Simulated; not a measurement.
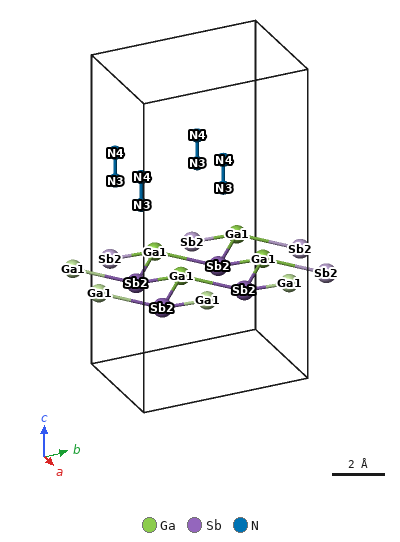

**Figure 1.** The input geometry of run A (ball-and-stick view of the 2 × 2 repeat of the cell, with the vacuum cut short, seen slightly off an axis; neighbours outside the cell are drawn fainter; atoms are numbered from 1 in the order of the input). Near neighbours in the crystal (not all of them lie inside the picture): Ga has 3 Sb at 2.61 Å; Sb has 3 Ga at 2.61 Å; N has 1 N at 1.10 Å.

**What a change does: single-point calculation on GaSbN₂**

System: GaSbN₂ (slab, 4 atoms in the cell).
Method of run A: DFT PBE+D3(BJ), scalar-relativistic, plane waves, PAW, PAW set soft_1, no spin polarisation.

Text and figures count atoms from 1; the logs count them from 0 in places.

**The input, run A**
```yaml
crystal:
  lattice:
    - [4.3491655207, 0.0, 0.0]
    - [-2.1745827604, 3.7664878262, 0.0]
    - [0.0, 0.0, 19.2051453226]
  atoms:
    - { symbol: Ga, position: [0.3333333333, 0.6666666667, 0.2449939974] }
    - { symbol: Sb, position: [0.6666666667, 0.3333333333, 0.208277518] }
    - { symbol: "N", position: [0.5555555556, 1.1111111111, 0.4220298876] }
    - { symbol: "N", position: [0.5555555556, 1.1111111111, 0.4793062051] }
basis:
  ecutwfc: 420
kpoints:
  mp_grid: { grid: [6, 6, 1] }
hamiltonian:
  xc: pbe
  pseudopotentials: { kind: paw, paw: { folder: soft_1 } }
  dispersion: d3bj
scf:
  occupations: { method: gaussian, width: 0.05 }
output:
  forces: true
  eigenvalues: true
efield:
  axis: 3
  dipole_correction: true
  ramp_width: 0.04
```

Launched with:
```bash
dft run input.yaml --threads 1 --pin off --max-ram 3072MiB --backend cpu --events-out ev --progress --plain --runs-dir out
```

Hardware: 1 thread of Arm Neoverse N1, 98 GiB of memory available, shared host.

**Output, shortened to warnings, some set-up lines, iterations and results (run A)**
```
Basis set: ecut = 420 eV, 6179 PW (Γ), exchange–correlation on 60×60×270 points (8 copies of the dense FFT grid, shifted against one another)
Symmetry: 2 space group operations
k-points: 13 of 36 (time reversal used)
[...]
SCF iter   1: F=—  HF=-11036.465402 eV  |F-HF|=—  |Δ(HF+E_count)|=         —  Δρ=3.71e-2  dr2=2.67e0  ethr=3.10e-3  p=-0.000 e·Å  D=-1.42e-6 V/Å  ΔV_dip=0.00 eV  …
SCF iter   2: F=—  HF=-11035.648692 eV  |F-HF|=—  |Δ(HF+E_count)|=   8.17e-1  Δρ=1.59e-2  dr2=4.10e-1  ethr=3.10e-3  p=0.073 e·Å  D=4.17e-2 V/Å  ΔV_dip=-0.80 eV  …
SCF iter   3: F=—  HF=-11035.580826 eV  |F-HF|=—  |Δ(HF+E_count)|=   6.79e-2  Δρ=4.72e-3  dr2=1.81e-1  ethr=1.08e-3  p=-0.010 e·Å  D=-5.53e-3 V/Å  ΔV_dip=0.11 eV  …
SCF iter   4: F=—  HF=-11035.540752 eV  |F-HF|=—  |Δ(HF+E_count)|=   4.01e-2  Δρ=1.96e-3  dr2=8.78e-3  ethr=4.77e-4  p=0.058 e·Å  D=3.34e-2 V/Å  ΔV_dip=-0.64 eV  …
SCF iter   5: F=—  HF=-11035.540334 eV  |F-HF|=—  |Δ(HF+E_count)|=   4.19e-4  Δρ=6.08e-4  dr2=1.11e-3  ethr=2.31e-5  p=0.049 e·Å  D=2.82e-2 V/Å  ΔV_dip=-0.54 eV  …
SCF iter   6: F=—  HF=-11035.540226 eV  |F-HF|=—  |Δ(HF+E_count)|=   1.08e-4  Δρ=2.74e-4  dr2=2.38e-4  ethr=2.91e-6  p=0.052 e·Å  D=2.98e-2 V/Å  ΔV_dip=-0.57 eV  …
SCF iter   7: F=—  HF=-11035.540257 eV  |F-HF|=—  |Δ(HF+E_count)|=   3.07e-5  Δρ=9.61e-5  dr2=2.37e-5  ethr=6.26e-7  p=0.052 e·Å  D=2.97e-2 V/Å  ΔV_dip=-0.57 eV  …
SCF iter   8: F=—  HF=-11035.540330 eV  |F-HF|=—  |Δ(HF+E_count)|=   7.36e-5  Δρ=2.75e-5  dr2=2.35e-6  ethr=6.24e-8  p=0.052 e·Å  D=2.98e-2 V/Å  ΔV_dip=-0.57 eV  …
SCF iter   9: F=—  HF=-11035.540333 eV  |F-HF|=—  |Δ(HF+E_count)|=   2.13e-6  Δρ=1.10e-5  dr2=3.61e-7  ethr=6.19e-9  p=0.052 e·Å  D=2.98e-2 V/Å  ΔV_dip=-0.57 eV  …
SCF iter  10: F=-11035.540333 eV  HF=-11035.540333 eV  |F-HF|=1.22e-8  |Δ(HF+E_count)|=   4.26e-7  Δρ=2.10e-6  dr2=2.09e-8  ethr=2.63e-10  p=0.052 e·Å  D=2.98e-2 V/Å  …
SCF 1 converged in 10 iterations: F = -11035.540333 eV  dr2 = 2.09e-8
SCF converged after 10 iterations
Free energy (F): -11035.540333 eV
Harris-Foulkes:  -11035.540333 eV  (|F-HF|=1.22e-8)
Internal energy: -11035.540333 eV  (E = F + TS)
E sigma→0 (E₀):  -11035.540333 eV
Fermi energy:    -1.421966 eV
Dipole field:    D = 0.029787 V/Å  (p = 0.051787 e·Å, saw-weighted, corrected)
Work function:   Φ+ = 4.1054 eV   Φ− = 4.6775 eV
Levels:          The Fermi level and band energies are counted from a zero that moves with the ramp; work functions are not
--- Per-component energies (eV) ---
  E_band       = -636.177336
  E_kinetic    = 518.923958
  E_local      = -15921.873885  (includes V_loc(G=0)·N_el)
  E_nonlocal   = 369.717407
  E_hartree    = 7742.138628
  E_xc         = -273.971923
  E_vxc        = -287.331428  (∫ρ·V_xc dr)
  E_paw        = -6789.331543  (= ΣΔE_a)
  E_vpaw       = -801.174431  (= ΣTr[D̂ρ^β])
  E_aug_tail   = 0.001575  (compensation charges beyond the density's cutoff)
  E_efield     = 0.000771  (sawtooth field / dipole correction)
  E_vefield    = 1.287727  (∫n·V_field dr)
  E_ewald      = 3319.236956
  E_disp       = -0.382277  (pairwise vdW)
  E_smearing   = -0.000000  (= −TS)
  E_closure    = -0.000000  (closes the sum)
  Σ components = -11035.540333   (vs F -11035.540333, Δ=0.00e0)
--- Forces (eV/Å), atoms counted from 1 ---
  atom   1  Ga     0.00000000    -0.00688684    -0.00697627
  atom   2  Sb    -0.00000000     0.02325560    -0.02864748
  atom   3  N      0.00000000    -0.03046123    -0.32382643
  atom   4  N     -0.00000000     0.01409384     0.35946544
  max |Σ_I F_I| component: 1.53e-5 eV/Å
```

For run B the input was changed thus:
```diff
-    - { symbol: "N", position: [0.5555555556, 1.1111111111, 0.4220298876] }
-    - { symbol: "N", position: [0.5555555556, 1.1111111111, 0.4793062051] }
+    - { symbol: "N", position: [0.3333333333, 1.1111111111, 0.4220298876] }
+    - { symbol: "N", position: [0.3333333333, 1.1111111111, 0.4793062051] }
```

Predict how the results change.

With the same functional and potentials, run B lies 2.8 meV per atom lower. The work function goes from 4.11 to 4.17 eV. The number of SCF iterations is the same. The irreducible k-points go from 13 to 20. On the same kind of shared host run B took about 1.5 times as long.

**Output, shortened to warnings, some set-up lines, iterations and results (run B)**
```
Basis set: ecut = 420 eV, 6179 PW (Γ), exchange–correlation on 60×60×270 points (8 copies of the dense FFT grid, shifted against one another)
Symmetry: 1 space group operations
k-points: 20 of 36 (time reversal used)
[...]
SCF iter   1: F=—  HF=-11036.473077 eV  |F-HF|=—  |Δ(HF+E_count)|=         —  Δρ=3.71e-2  dr2=2.67e0  ethr=3.10e-3  p=-0.000 e·Å  D=-1.42e-6 V/Å  ΔV_dip=0.00 eV  …
SCF iter   2: F=—  HF=-11035.658507 eV  |F-HF|=—  |Δ(HF+E_count)|=   8.15e-1  Δρ=1.59e-2  dr2=4.07e-1  ethr=3.10e-3  p=0.068 e·Å  D=3.93e-2 V/Å  ΔV_dip=-0.75 eV  …
SCF iter   3: F=—  HF=-11035.591299 eV  |F-HF|=—  |Δ(HF+E_count)|=   6.72e-2  Δρ=4.69e-3  dr2=1.80e-1  ethr=1.07e-3  p=-0.014 e·Å  D=-8.26e-3 V/Å  ΔV_dip=0.16 eV  …
SCF iter   4: F=—  HF=-11035.551891 eV  |F-HF|=—  |Δ(HF+E_count)|=   3.94e-2  Δρ=1.96e-3  dr2=8.84e-3  ethr=4.73e-4  p=0.053 e·Å  D=3.02e-2 V/Å  ΔV_dip=-0.58 eV  …
SCF iter   5: F=—  HF=-11035.551410 eV  |F-HF|=—  |Δ(HF+E_count)|=   4.80e-4  Δρ=5.75e-4  dr2=9.45e-4  ethr=2.33e-5  p=0.043 e·Å  D=2.47e-2 V/Å  ΔV_dip=-0.47 eV  …
SCF iter   6: F=—  HF=-11035.551329 eV  |F-HF|=—  |Δ(HF+E_count)|=   8.10e-5  Δρ=2.69e-4  dr2=2.31e-4  ethr=2.49e-6  p=0.045 e·Å  D=2.62e-2 V/Å  ΔV_dip=-0.50 eV  …
SCF iter   7: F=—  HF=-11035.551355 eV  |F-HF|=—  |Δ(HF+E_count)|=   2.60e-5  Δρ=9.82e-5  dr2=2.51e-5  ethr=6.07e-7  p=0.045 e·Å  D=2.60e-2 V/Å  ΔV_dip=-0.50 eV  …
SCF iter   8: F=—  HF=-11035.551421 eV  |F-HF|=—  |Δ(HF+E_count)|=   6.56e-5  Δρ=2.90e-5  dr2=2.48e-6  ethr=6.61e-8  p=0.045 e·Å  D=2.60e-2 V/Å  ΔV_dip=-0.50 eV  …
SCF iter   9: F=—  HF=-11035.551423 eV  |F-HF|=—  |Δ(HF+E_count)|=   2.38e-6  Δρ=1.10e-5  dr2=3.70e-7  ethr=6.54e-9  p=0.045 e·Å  D=2.61e-2 V/Å  ΔV_dip=-0.50 eV  …
SCF iter  10: F=-11035.551424 eV  HF=-11035.551424 eV  |F-HF|=1.43e-8  |Δ(HF+E_count)|=   4.37e-7  Δρ=2.16e-6  dr2=2.18e-8  ethr=2.63e-10  p=0.045 e·Å  D=2.61e-2 V/Å  …
SCF 1 converged in 10 iterations: F = -11035.551424 eV  dr2 = 2.18e-8
SCF converged after 10 iterations
Free energy (F): -11035.551424 eV
Harris-Foulkes:  -11035.551424 eV  (|F-HF|=1.43e-8)
Internal energy: -11035.551424 eV  (E = F + TS)
E sigma→0 (E₀):  -11035.551424 eV
Fermi energy:    -1.453237 eV
Dipole field:    D = 0.026053 V/Å  (p = 0.045296 e·Å, saw-weighted, corrected)
Work function:   Φ+ = 4.1698 eV   Φ− = 4.6702 eV
Levels:          The Fermi level and band energies are counted from a zero that moves with the ramp; work functions are not
--- Per-component energies (eV) ---
  E_band       = -636.763023
  E_kinetic    = 518.875567
  E_local      = -15918.881256  (includes V_loc(G=0)·N_el)
  E_nonlocal   = 369.713861
  E_hartree    = 7740.446908
  E_xc         = -273.948873
  E_vxc        = -287.300502  (∫ρ·V_xc dr)
  E_paw        = -6789.338938  (= ΣΔE_a)
  E_vpaw       = -801.186693  (= ΣTr[D̂ρ^β])
  E_aug_tail   = 0.001564  (compensation charges beyond the density's cutoff)
  E_efield     = 0.000590  (sawtooth field / dipole correction)
  E_vefield    = 1.126135  (∫n·V_field dr)
  E_ewald      = 3317.961222
  E_disp       = -0.382069  (pairwise vdW)
  E_smearing   = -0.000000  (= −TS)
  E_closure    = 0.000000  (closes the sum)
  Σ components = -11035.551424   (vs F -11035.551424, Δ=0.00e0)
--- Forces (eV/Å), atoms counted from 1 ---
  atom   1  Ga    -0.00075645    -0.00247641     0.00355317
  atom   2  Sb     0.01951994     0.01534940    -0.00924495
  atom   3  N     -0.03045409    -0.02249186    -0.35557267
  atom   4  N      0.01169277     0.00962015     0.36128156
  max |Σ_I F_I| component: 1.71e-5 eV/Å
```

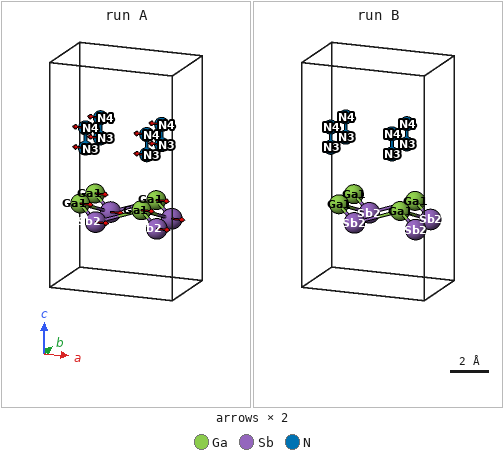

**Figure 2.** The two input geometries at one scale (ball-and-stick view of the 2 × 2 repeat of the cell, with the vacuum cut short, seen slightly off an axis). The red arrows on the first give the shifts of the atoms relative to the cell, magnified 2 times. The largest moves, 0.48 Å, are those of Ga1, Sb2, N3 and N4. By element the largest moves are Ga 0.48 Å, Sb 0.48 Å, N 0.48 Å. The cell doesn't change.

**The two runs side by side**

| quantity | run A | run B |
| --- | --- | --- |
| outcome | converged | converged |
| free energy per atom (eV) | −2758.8851 | −2758.8879 |
| gap on the mesh (eV) | 0.94 | 0.94 |
| work function (eV) | 4.11 | 4.17 |
| largest force (eV/Å) | 0.360 | 0.362 |
| SCF iterations | 10 | 10 |
| irreducible k-points | 13 | 20 |
| plane waves at Γ | 6179 | 6179 |
| wall time (shared host) | 21 s | 31 s |
